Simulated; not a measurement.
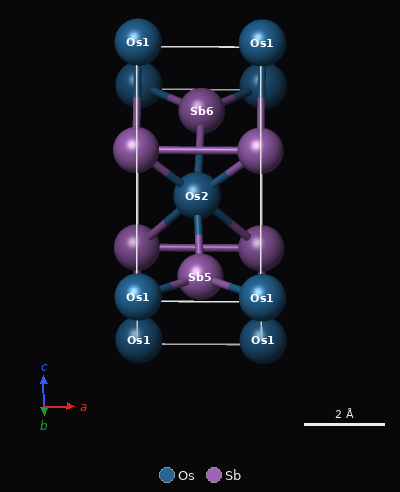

**Figure 1.** The structure as given in the input (ball-and-stick view of the cell of the calculation, set on other vectors, seen at an oblique angle; atoms are numbered from 1 in the order of the input).

# Single-point calculation of Sb$_{2}$Os

The run: single-point calculation of Sb$_{2}$Os (P1, 6 atoms in the cell). Method and program: DFT with PBE, PAW plane waves, no spin polarisation.

The structure is a deliberately distorted cell. It belongs to a series of runs on one base structure; here: semilocal partner. Figures and captions count atoms from 1; the log counts them from 0 in places.

**Input**
```yaml
crystal:
  lattice:
    - [5.833554, 0.055952, -0.066179]
    - [0.06298, 6.47778, 0.036366]
    - [-0.035767, 0.017461, 3.11784]
  atoms:
    - { symbol: Os, position: [0.997049, 0.017162, 0.98788] }
    - { symbol: Os, position: [0.581001, 0.485426, 0.516608] }
    - { symbol: Sb, position: [0.235826, 0.338632, 0.002456] }
    - { symbol: Sb, position: [0.82367, 0.623058, 0.005167] }
    - { symbol: Sb, position: [0.696698, 0.148496, 0.488662] }
    - { symbol: Sb, position: [0.303832, 0.864782, 0.481369] }
kpoints:
  mp_grid: { grid: [3, 3, 6], shift: [0.5, 0.5, 0.5] }
magnetization:
  spin_polarized: false
scf:
  occupations: { method: fermi_dirac }
  lower_state_search: "off"
  max_iter: 200
hamiltonian:
  pseudopotentials: { kind: paw }
  xc: pbe
basis:
  ecutwfc: 420
  fft_grid_basis: typed
output:
  forces: true
  stress: true
  eigenvalues: true
  bader: true
  populations: true
  elf: true
  write_potential: true
  volumetric_format: npy
  dos:
    e_range: [-12, 8]
    de: 0.05
    projected: { site_lists: { Os: [Os], Sb: [Sb] } }
checkpoint:
  read: saved_state
```

Machine: 2 threads of an Arm (aarch64) CPU, shared host.

**What the program printed**
```
Warning: checkpoint.read: basis.xc_grid differs: saved 1, current 2 (points along each axis for each point of the dense box; where the key is left out runs that use forces, runs that use the stress, dielectric runs by a finite field, finite-displacement phonons, runs of phonons.displacement_patterns under a GGA or a meta-GGA, phonons by method: dfpt, dielectric runs by the response, runs on support functions, runs on PAW files under a meta-GGA or a hybrid on one, runs at kind: all_electron or under a hybrid on a GGA, runs under a text's formulas of a gradient, and runs on PAW files that evaluate rPW86 or Becke's exchange or LYP's correlation can take a finer level, which can go by the root key accuracy; a number is taken as typed: the saved number, typed, holds this deck to the state's level, where the deck is accepted there); the SCF iterates at this deck's level from the saved density; a trajectory continued from that state goes on on another energy surface; basis.xc_grid: 1, typed and accepted, keeps it on the saved one
Engine: dft, aarch64-unknown-linux-gnu
Pseudopotentials: kind: paw
Pseudopotential: Os, paw, valence charge 16, recommended cutoff 420 eV (normal), Os.paw
Pseudopotential: Sb, paw, valence charge 15, recommended cutoff 420 eV (normal), Sb.paw
Functional definition: PBE
  parameter kappa = 0.804
  parameter beta = 0.06672455060314922
  exchange = pbe_x(kappa = kappa, mu = beta*pi^2/3)
  correlation = pbe_c(beta = beta)
Crystal: 6 atoms, lattice volume = 117.788 Å³
Basis set: ecut = 420 eV, 2291 PW (Γ), exchange–correlation on 80×90×48 points (8 copies of the dense FFT grid, shifted against one another)
Bands: 56, of which v1, the nominal top of the filled ones, is band 46 counted from 1 (45 counted from 0)
Symmetry: 1 space group operations
Space group: P1 (ITA 1), of the structure as read, at distance tolerance 4.9e-5 Å
k-points: 27 of 54 (time reversal used)
Non-local potential: Os, projectors of the file, l = 0: 3, l = 1: 2, l = 2: 2, l = 3: 1
Non-local potential: Sb, projectors of the file, l = 0: 2, l = 1: 2, l = 2: 2, l = 3: 2
PAW form: soft (Blöchl's): semilocal exchange-correlation on the pseudo side does not see the compensation charge
PAW one-centre angular grid: Os, 590 points (default); XC on 64 Gauss nodes
PAW one-centre angular grid: Sb, 590 points (default); XC on 64 Gauss nodes
Initial density: read from a saved state, or passed on in memory by an earlier SCF of this step, an earlier step, the calling program or the single point that the run made first
Initial wavefunctions: pseudopotential atomic-orbital guess
Functional: x = pbe(κ = 0.804, μ = 0.2195149727645171), c = pbe(β = 0.06672455060314922)
iter 1 solved again at ethr=8.59e-7 eV; its pass at ethr=3.10e-3 eV (dr2=7.91e-4 eV) is discarded
SCF iter   1: F=—  HF=-48702.465340 eV  |F-HF|=—  |Δ(HF+E_count)|=         —  Δρ=7.86e-4  dr2=7.04e-4  ethr=8.59e-7  ⟨swp⟩=3.0  Hψ=9544  notcnv=0
preconditioner: auto → Kerker (q_TF=auto, 2.618 Å⁻¹)  [metal: Δε(μ)=0.139 eV  Ē_g=21.335 eV  σ=0.100 eV  W_gap=0.33  n_scr=38 (ndim 8)  ℏωp=29.8 eV  f_vac=0.000  D(μ)=1.33/eV (n_scr^D=4)]
SCF iter   2: F=—  HF=-48702.465630 eV  |F-HF|=—  |Δ(HF+E_count)|=   2.90e-4  Δρ=4.41e-4  dr2=2.83e-4  ethr=7.65e-7  ⟨swp⟩=1.0  Hψ=1512  notcnv=0
SCF iter   3: F=—  HF=-48702.465722 eV  |F-HF|=—  |Δ(HF+E_count)|=   9.22e-5  Δρ=7.04e-5  dr2=1.42e-5  ethr=3.08e-7  ⟨swp⟩=2.3  Hψ=1974  notcnv=0
SCF iter   4: F=—  HF=-48702.465700 eV  |F-HF|=—  |Δ(HF+E_count)|=   2.27e-5  Δρ=2.77e-5  dr2=1.19e-6  ethr=1.54e-8  ⟨swp⟩=2.1  Hψ=1953  notcnv=0
SCF iter   5: F=—  HF=-48702.465700 eV  |F-HF|=—  |Δ(HF+E_count)|=   3.60e-7  Δρ=6.88e-6  dr2=1.11e-7  ethr=1.29e-9  ⟨swp⟩=2.4  Hψ=2193  notcnv=0
SCF iter   6: F=-48702.465700 eV  HF=-48702.465700 eV  |F-HF|=3.86e-9  |Δ(HF+E_count)|=  7.20e-10  Δρ=2.02e-6  dr2=1.02e-8  ethr=1.09e-10  ⟨swp⟩=8.8  Hψ=8714  notcnv=0
SCF 1 converged in 6 iterations: F = -48702.465700 eV  dr2 = 1.02e-8
  greatest PAW one-centre occupation: 1.000 electrons in one spin orbital (limit 2), on the Os atom at site 0 (counted from 0), in its partial waves of l = 0
SCF converged after 6 iterations
Free energy (F): -48702.465700 eV
Harris-Foulkes:  -48702.465700 eV  (|F-HF|=3.86e-9)
Internal energy: -48702.417313 eV  (E = F + TS)
E sigma→0 (E₀):  -48702.441507 eV
Entropy (-TS):   -0.048387 eV (-8.064 meV/atom)
Fermi energy:    17.030986 eV
--- Per-component energies (eV) ---
  E_band       = -662.617338
  E_kinetic    = 1992.088705
  E_local      = -8001.059415  (includes V_loc(G=0)·N_el)
  E_nonlocal   = 1459.674873
  E_hartree    = 3637.971249
  E_xc         = -1099.606583
  E_vxc        = -970.150171  (∫ρ·V_xc dr)
  E_paw        = -36339.191519  (= ΣΔE_a)
  E_vpaw       = -2419.112438  (= ΣTr[D̂ρ^β])
  E_aug_tail   = -0.000151  (compensation charges beyond the density's cutoff)
  E_ewald      = -10352.294472
  E_smearing   = -0.048387  (= −TS)
  E_closure    = -0.000000  (closes the sum)
  Σ components = -48702.465700   (vs F -48702.465700, Δ=0.00e0)
--- Forces (eV/Å), atoms counted from 1 ---
  atom   1  Os     1.80843031    -2.90155273     0.27435705
  atom   2  Os   -11.20290115     1.93591416    -1.58939106
  atom   3  Sb    -1.08111590     1.91924342    -0.06907344
  atom   4  Sb     8.27257139     5.26809832     1.35468331
  atom   5  Sb    -0.36170674    -4.84401801    -0.60314438
  atom   6  Sb     2.56473576    -1.37767866     0.63257033
  max |Σ_I F_I| component: 1.37e-5 eV/Å
--- Stress (GPa, compression-positive) ---
       35.360528      -2.563194       6.450149
       -2.563194      37.408541       0.810116
        6.450149       0.810116      35.911860
  P = ⅓ Tr σ = 36.2270 GPa (362.270 kbar)
--- Band table (eV; the first three rows and the last of 27) ---
  k-point 0: bands = ["-68.6691", "-68.6210", "-28.5077", "-28.4093", "-28.3352", "-28.2677", "-28.1364", "-27.9684", "-12.3648", "-12.2549", "-12.2342", "-12.2153", "-12.2007", "-12.1677", "-12.1320", "-12.1280", "-12.1101", "-12.1082", "-12.0981", "-12.0886", "-12.0661", "-12.0523", "-12.0149", "-12.0022", "-11.9876", "-11.9833", "-11.9684", "-11.9601", "3.6277", "5.7541", "6.5316", "7.0526", "10.2578", "10.8726", "11.4322", "12.5783", "12.9357", "13.5495", "13.9110", "14.0796", "14.4504", "15.1895", "15.5033", "15.6719", "15.8217", "16.6903", "18.6730", "19.0528", "19.6219", "20.5695", "21.0913", "22.0535", "22.7591", "23.2772", "24.0429", "24.4274"]
  k-point 1: bands = ["-68.6669", "-68.6189", "-28.5332", "-28.4437", "-28.3614", "-28.2985", "-28.1306", "-27.9628", "-12.2979", "-12.2765", "-12.2369", "-12.1961", "-12.1755", "-12.1663", "-12.1480", "-12.1260", "-12.1095", "-12.0842", "-12.0743", "-12.0644", "-12.0563", "-12.0329", "-12.0125", "-12.0047", "-11.9972", "-11.9947", "-11.9705", "-11.9593", "4.5681", "6.4961", "7.1610", "7.5069", "11.0548", "11.5895", "11.6969", "12.3724", "12.6644", "12.9799", "13.6499", "13.8616", "14.3796", "14.6379", "14.9958", "15.5853", "15.8409", "16.5825", "17.2592", "18.1869", "19.2718", "19.7058", "20.0986", "20.7587", "22.0442", "22.2411", "22.7880", "23.8621"]
  k-point 2: bands = ["-68.6648", "-68.6168", "-28.5809", "-28.4555", "-28.4143", "-28.3020", "-28.1249", "-27.9572", "-12.2995", "-12.2591", "-12.2355", "-12.1901", "-12.1749", "-12.1657", "-12.1424", "-12.1301", "-12.1109", "-12.0859", "-12.0625", "-12.0501", "-12.0296", "-12.0257", "-12.0087", "-11.9987", "-11.9867", "-11.9800", "-11.9466", "-11.9438", "6.2549", "7.2237", "7.9665", "8.2934", "10.3133", "11.2303", "11.6750", "12.0941", "12.6831", "12.8359", "13.2228", "13.8736", "14.1864", "14.5915", "14.7714", "15.2461", "15.8902", "16.2704", "17.4344", "17.8425", "18.7585", "19.0754", "19.7443", "20.0684", "20.6421", "21.5351", "21.9471", "23.2385"]
  k-point 26: bands = ["-68.6648", "-68.6168", "-28.5808", "-28.4555", "-28.4143", "-28.3020", "-28.1249", "-27.9572", "-12.2983", "-12.2604", "-12.2366", "-12.1883", "-12.1783", "-12.1606", "-12.1452", "-12.1334", "-12.1105", "-12.0836", "-12.0597", "-12.0442", "-12.0346", "-12.0244", "-12.0179", "-11.9974", "-11.9859", "-11.9791", "-11.9450", "-11.9429", "6.7480", "6.9193", "8.0249", "8.0877", "10.5938", "10.9194", "11.1496", "11.3087", "12.9798", "13.1452", "13.2727", "13.5452", "14.5026", "14.6805", "14.8107", "15.1090", "16.8057", "16.9897", "17.3083", "17.7150", "18.9035", "19.2756", "20.1180", "20.5646", "21.1985", "21.7019", "21.9545", "22.5990"]
--- Löwdin populations: 6 sites ---
  site symbol       q [e]
     0     Os     16.0781
     1     Os     16.1483
     2     Sb     14.9002
     3     Sb     14.7302
     4     Sb     14.7106
     5     Sb     14.9330
  spilling = 0.005430 (of n_electrons = 92.000000)
--- Bader charges: 6 sites ---
  site symbol  charge [e]  shift [e]
     0     Os     -0.7198     0.0037
     1     Os     -0.8043     0.0090
     2     Sb      0.2555     0.0009
     3     Sb      0.4991     0.0055
     4     Sb      0.5217     0.0022
     5     Sb      0.2478     0.0015
  estimated error of the sums over rays = 6.4e-4 e
```

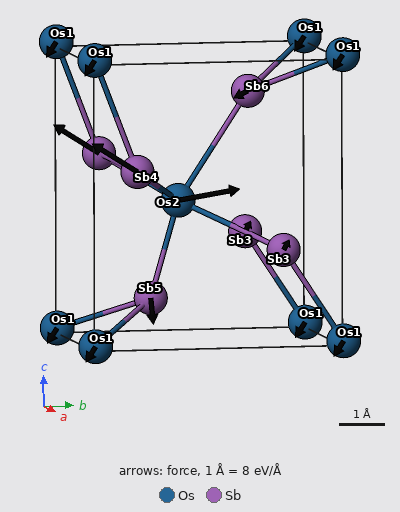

**Figure 2.** Forces on the atoms as black arrows (ball-and-stick view of the cell of the calculation, set on other vectors, seen slightly off an axis; atoms are numbered from 1 in the order of the input). The largest act on Os2 (11.48 eV/Å); Sb4 (9.90 eV/Å); Sb5 (4.89 eV/Å). The geometry is not a stationary point of this energy.

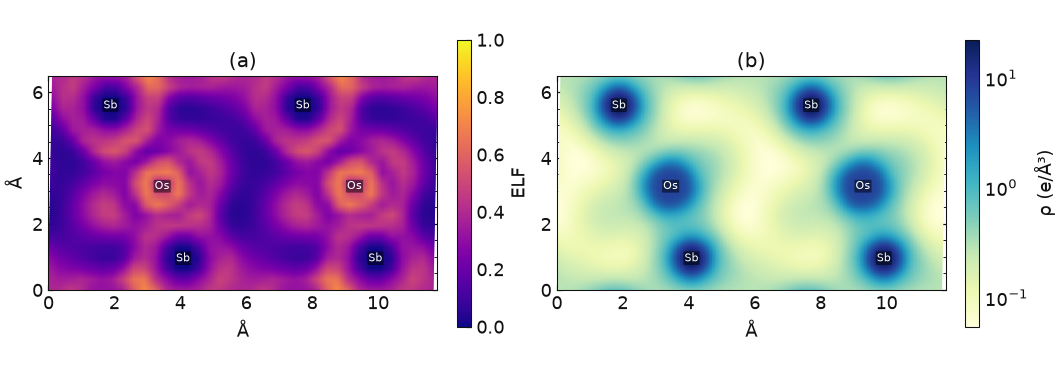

**Figure 3.** (a) electron localisation function; (b) valence pseudo-density on the plane of lattice vectors 1 and 2 of the input at fractional height 0.517 along vector 3, 2 × 1 cells, interpolated from points about 0.3 Å apart. The plane passes within 0.2 Å of Os and Sb sites. The density in this plane falls to 0.055 e/Å³ at its lowest. The fields are smooth PAW fields, not the true ones close to the nuclei.

**Key numbers**

```csv
quantity,value
outcome,converged
space group (tolerance 0.01 Å),P1 (1)
electrons treated,92
free energy,−48702.4657 eV
Fermi energy,17.031 eV
pressure,36.23 GPa
largest force (length of the vector),11.480 eV/Å
wall time,84 s (CPU time 2.8 min)
peak memory,0.43 GiB
```

**Notes**

Spin–orbit coupling is left out, which matters for Os. The cell is under a pressure of 36 GPa at this level, so it is not at its equilibrium volume.
